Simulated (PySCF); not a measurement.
Geometry relaxation of C3H3F3O

System: C3H3F3O (1,1,1-trifluoro-2,3-epoxypropane).
Method: B3LYP/pcSseg-1 tight geometry optimisation and Hessian, gas phase (PySCF 2.14.0).

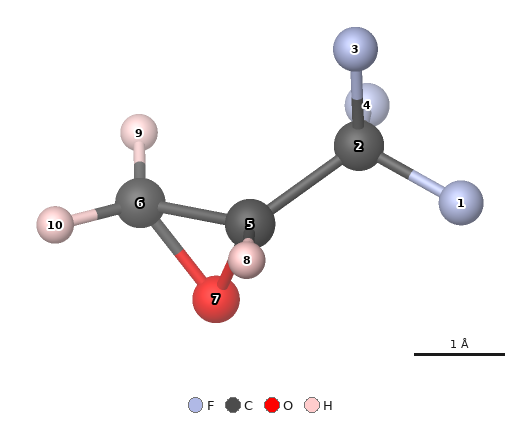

Figure 1. The starting structure (ball-and-stick view, seen at a tilt; atoms are numbered from 1 in the order of the input). Bond lengths as drawn: C–C 1.47 to 1.52 Å, C–F 1.33 to 1.35 Å, C–H 1.08 to 1.09 Å and C–O 1.39 to 1.40 Å.

### The input
```
{"job": {"xc": "B3LYP", "basis": "pcSseg-1", "grid": 2, "temperatures": [200, 298.15], "delta": 0.8, "hess_step": 0.02, "kind": "geom"}, "charge": 0, "multiplicity": 1}
F      1.378184     1.830401    -0.302918
C      0.217627     1.178662    -0.176679
F     -0.529083     1.893859     0.684595
F     -0.399492     1.227555    -1.357422
C      0.408459    -0.235007     0.338407
C     -0.565688    -1.275824    -0.003657
O      0.696451    -1.216968    -0.597468
H      0.956569    -0.267933     1.276537
H     -1.402726    -1.026947    -0.645631
H     -0.724771    -2.089182     0.694125
```

The first line tells a small driver script what to run in PySCF; the rest is the geometry in Å.

Launched with:
```bash
OMP_NUM_THREADS=1 python <driver script> task.json out
```

### Log
```
step   0  E = -13355.3248666 eV  max force = 1.13584
step   1  E = -13355.3602996 eV  max force = 0.56989
step   2  E = -13355.3694799 eV  max force = 0.18460
step   3  E = -13355.3733203 eV  max force = 0.08026
step   4  E = -13355.3740436 eV  max force = 0.02192
step   5  E = -13355.3741412 eV  max force = 0.01253
step   6  E = -13355.3741484 eV  max force = 0.00248
step   7  E = -13355.3741488 eV  max force = 0.00110
step   8  E = -13355.3741488 eV  max force = 0.00110
step   9  E = -13355.3741488 eV  max force = 0.00039
harmonic wavenumbers (cm-1): 75.2 218.2 239.1 383.6 434.9 521.6 581.7 647.3 787.6 891.8 929.4 1011.7 1087.5 1154.3 1164.7 1168.3 1181.5 1279.8 1298.5 1452.1 1523.7 3093.3 3127.8 3188.8
```

### Trajectory as extended XYZ (Å, eV, eV/Å), 10 frames, from step=0 to step=9
```
10
Properties=species:S:1:pos:R:3:forces:R:3 step=0 energy=-13355.32487
F     1.3782    1.8304   -0.3029    0.5759   0.0538  -0.0494
C     0.2176    1.1787   -0.1767   -0.0735  -0.0171   0.1593
F    -0.5291    1.8939    0.6846   -0.2257   0.0339   0.4329
F    -0.3995    1.2276   -1.3574   -0.1979  -0.2186  -0.5110
C     0.4085   -0.2350    0.3384   -0.4052   0.7281   0.4238
C    -0.5657   -1.2758   -0.0037   -0.6918   0.1067   0.4617
O     0.6965   -1.2170   -0.5975    1.1358  -0.4940  -1.0535
H     0.9566   -0.2679    1.2765    0.0843  -0.0229   0.1216
H    -1.4027   -1.0269   -0.6456   -0.1615   0.0261  -0.1443
H    -0.7248   -2.0892    0.6941   -0.0405  -0.1960   0.1588
10
Properties=species:S:1:pos:R:3:forces:R:3 step=1 energy=-13355.36030
F     1.4159    1.7425   -0.4529   -0.5699  -0.1958   0.1326
C     0.2051    1.1940   -0.1642    0.1179   0.1687  -0.0275
F    -0.3916    1.9849    0.7700    0.2038  -0.2392  -0.3989
F    -0.5427    1.2274   -1.2889    0.2172   0.1215   0.2869
C     0.3553   -0.2103    0.3786   -0.0060   0.0625   0.0316
C    -0.5519   -1.2906   -0.0340   -0.1384   0.0815   0.0025
O     0.7712   -1.1885   -0.5533    0.1402   0.0209  -0.0912
H     0.8456   -0.2340    1.3551   -0.0371  -0.0077  -0.0617
H    -1.3495   -1.0873   -0.7516    0.0789   0.0123   0.0859
H    -0.7218   -2.1195    0.6512   -0.0066  -0.0246   0.0398
10
Properties=species:S:1:pos:R:3:forces:R:3 step=2 energy=-13355.36948
F     1.4074    1.7977   -0.3029   -0.0621   0.0474  -0.0056
C     0.2111    1.1912   -0.1717    0.0393  -0.1846  -0.0298
F    -0.5238    1.9153    0.6989   -0.0036   0.0903  -0.0331
F    -0.3997    1.2199   -1.3689   -0.0118   0.0786   0.0902
C     0.3788   -0.2162    0.3487    0.0933  -0.1246  -0.0576
C    -0.5753   -1.2743    0.0044    0.0775  -0.0313  -0.0364
O     0.7112   -1.1929   -0.6237   -0.0654   0.0246   0.0927
H     0.9472   -0.2615    1.2796   -0.0496   0.0289  -0.0033
H    -1.4183   -1.0485   -0.6471   -0.0061   0.0003   0.0139
H    -0.7031   -2.1122    0.6927   -0.0116   0.0703  -0.0309
10
Properties=species:S:1:pos:R:3:forces:R:3 step=3 energy=-13355.37332
F     1.4008    1.7913   -0.3448    0.0803  -0.0002  -0.0186
C     0.2120    1.1856   -0.1720   -0.0265   0.0332   0.0214
F    -0.4877    1.9233    0.7185   -0.0244   0.0079   0.0540
F    -0.4428    1.2281   -1.3428   -0.0232  -0.0383  -0.0573
C     0.3818   -0.2199    0.3514   -0.0362   0.0089   0.0110
C    -0.5665   -1.2778   -0.0080   -0.0283   0.0139   0.0178
O     0.7322   -1.2033   -0.6013    0.0517  -0.0041  -0.0434
H     0.9183   -0.2529    1.3001    0.0104  -0.0046   0.0167
H    -1.3947   -1.0525   -0.6777   -0.0058   0.0021  -0.0125
H    -0.7178   -2.1032    0.6865    0.0021  -0.0188   0.0108
10
Properties=species:S:1:pos:R:3:forces:R:3 step=4 energy=-13355.37404
F     1.4036    1.7807   -0.3601    0.0216   0.0014  -0.0022
C     0.2103    1.1872   -0.1699    0.0008  -0.0033   0.0022
F    -0.4744    1.9343    0.7243   -0.0075   0.0056   0.0212
F    -0.4561    1.2256   -1.3355   -0.0138  -0.0072  -0.0219
C     0.3764   -0.2180    0.3568   -0.0082   0.0120  -0.0003
C    -0.5648   -1.2790   -0.0115   -0.0083  -0.0027   0.0120
O     0.7384   -1.1974   -0.5969    0.0139  -0.0007  -0.0094
H     0.9074   -0.2511    1.3089    0.0046  -0.0018   0.0072
H    -1.3895   -1.0559   -0.6862   -0.0040   0.0006  -0.0093
H    -0.7158   -2.1076    0.6799    0.0009  -0.0039   0.0004
10
Properties=species:S:1:pos:R:3:forces:R:3 step=5 energy=-13355.37414
F     1.4052    1.7737   -0.3720   -0.0125  -0.0024   0.0001
C     0.2094    1.1878   -0.1693   -0.0004   0.0041   0.0022
F    -0.4630    1.9407    0.7302    0.0052  -0.0044  -0.0098
F    -0.4678    1.2265   -1.3296    0.0064   0.0027   0.0096
C     0.3729   -0.2166    0.3597    0.0053  -0.0034  -0.0003
C    -0.5634   -1.2803   -0.0139    0.0010   0.0001  -0.0059
O     0.7436   -1.1952   -0.5920   -0.0065   0.0031   0.0054
H     0.8987   -0.2486    1.3151   -0.0021   0.0007  -0.0039
H    -1.3842   -1.0599   -0.6947    0.0035  -0.0013   0.0034
H    -0.7158   -2.1097    0.6764    0.0002   0.0008  -0.0010
10
Properties=species:S:1:pos:R:3:forces:R:3 step=6 energy=-13355.37415
F     1.4048    1.7747   -0.3706   -0.0025  -0.0007   0.0009
C     0.2095    1.1877   -0.1693    0.0005   0.0006  -0.0010
F    -0.4645    1.9399    0.7293    0.0007  -0.0008  -0.0008
F    -0.4662    1.2263   -1.3302    0.0000   0.0007   0.0016
C     0.3734   -0.2168    0.3594    0.0004   0.0002  -0.0004
C    -0.5636   -1.2801   -0.0137    0.0003  -0.0003  -0.0003
O     0.7429   -1.1954   -0.5926   -0.0004   0.0008   0.0007
H     0.8999   -0.2490    1.3144    0.0000  -0.0001  -0.0003
H    -1.3849   -1.0593   -0.6936    0.0006  -0.0001   0.0000
H    -0.7159   -2.1094    0.6768    0.0004  -0.0002  -0.0004
10
Properties=species:S:1:pos:R:3:forces:R:3 step=7 energy=-13355.37415
F     1.4048    1.7745   -0.3709   -0.0011   0.0000   0.0002
C     0.2095    1.1878   -0.1693    0.0000   0.0002   0.0002
F    -0.4641    1.9401    0.7294    0.0001  -0.0004  -0.0002
F    -0.4665    1.2264   -1.3300   -0.0001   0.0003   0.0006
C     0.3733   -0.2167    0.3595    0.0001   0.0000  -0.0002
C    -0.5635   -1.2802   -0.0137    0.0003   0.0000  -0.0001
O     0.7430   -1.1954   -0.5924    0.0000   0.0005   0.0000
H     0.8996   -0.2489    1.3145    0.0001  -0.0001  -0.0002
H    -1.3847   -1.0594   -0.6938    0.0002  -0.0001  -0.0001
H    -0.7159   -2.1095    0.6767    0.0004  -0.0002  -0.0003
10
Properties=species:S:1:pos:R:3:forces:R:3 step=8 energy=-13355.37415
F     1.4048    1.7745   -0.3709   -0.0011   0.0000   0.0002
C     0.2095    1.1878   -0.1693    0.0000   0.0002   0.0002
F    -0.4641    1.9401    0.7294    0.0001  -0.0004  -0.0002
F    -0.4665    1.2264   -1.3300   -0.0001   0.0003   0.0006
C     0.3733   -0.2167    0.3595    0.0001   0.0000  -0.0002
C    -0.5635   -1.2802   -0.0137    0.0003   0.0000  -0.0001
O     0.7430   -1.1954   -0.5924    0.0000   0.0005   0.0000
H     0.8996   -0.2489    1.3145    0.0001  -0.0001  -0.0002
H    -1.3847   -1.0594   -0.6938    0.0002  -0.0001  -0.0001
H    -0.7159   -2.1095    0.6767    0.0004  -0.0002  -0.0003
10
Properties=species:S:1:pos:R:3:forces:R:3 step=9 energy=-13355.37415
F     1.4048    1.7743   -0.3712   -0.0003   0.0003   0.0002
C     0.2095    1.1878   -0.1693   -0.0002   0.0001   0.0002
F    -0.4638    1.9402    0.7296   -0.0003  -0.0002   0.0003
F    -0.4668    1.2264   -1.3299   -0.0003   0.0001   0.0002
C     0.3732   -0.2167    0.3595    0.0001   0.0000  -0.0001
C    -0.5635   -1.2802   -0.0138    0.0002  -0.0001  -0.0002
O     0.7431   -1.1953   -0.5923    0.0002   0.0002  -0.0002
H     0.8994   -0.2488    1.3147    0.0001  -0.0001  -0.0001
H    -1.3845   -1.0595   -0.6940    0.0001  -0.0001  -0.0001
H    -0.7159   -2.1095    0.6766    0.0004  -0.0002  -0.0003
```

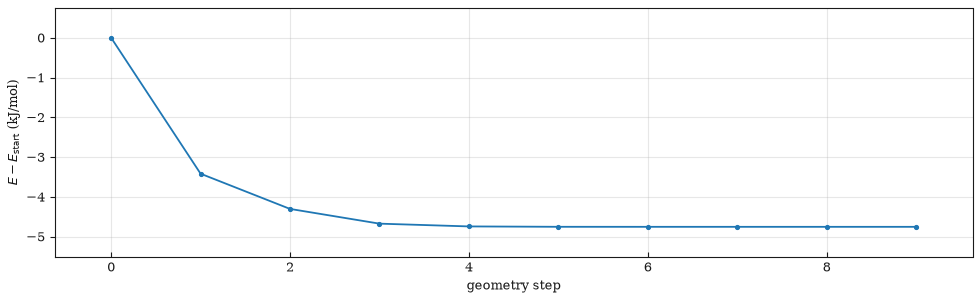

Figure 2. Progress of the relaxation, step by step (steps are counted from 0).

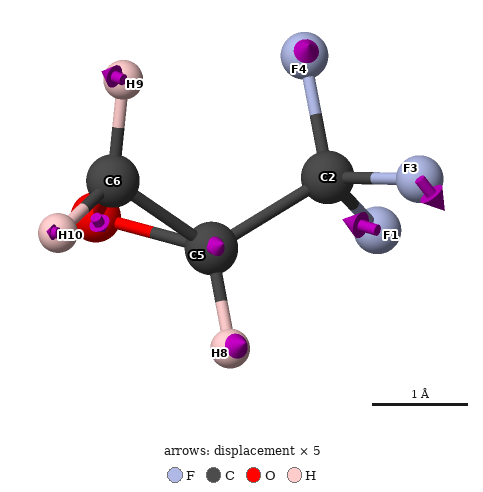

Figure 3. The starting structure with the displacements as pink arrows, magnified 5 times (ball-and-stick view, seen at a tilt). The two geometries are laid on each other by the best rigid fit. Over 9 geometry steps the energy falls by 4.76 kJ/mol. Largest force component: 1.1 eV/Å at the start, 0.00039 eV/Å at the end. The atom that moves furthest after the best rigid fit is F1 (0.092 Å). By element the largest moves are F 0.092 Å, H 0.072 Å, O 0.052 Å, C 0.045 Å. Among the contacts that change: C6–O7 1.396 → 1.431 Å, C5–O7 1.387 → 1.414 Å, C2–F4 1.333 → 1.344 Å, F1–C2 1.337 → 1.347 Å. (Atoms are counted from 1 in the order of the input.)

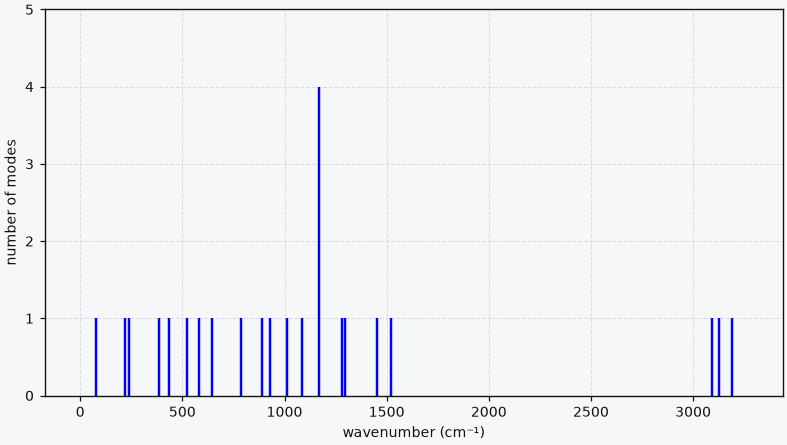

Figure 4. Harmonic vibrational wavenumbers from the force constants; neighbouring modes closer than 14 cm⁻¹ are counted in one stick. 24 modes from 75 to 3189 cm⁻¹, none imaginary.

### Summary

```csv
quantity,value
outcome,converged
"wavenumbers, lowest and highest",75 and 3189 cm⁻¹
hardware,"1 CPU thread, shared host"
wall time,9.6 min
peak memory,0.69 GiB
```

Hardware: one thread of Arm Neoverse V2. The machine was shared with other jobs.
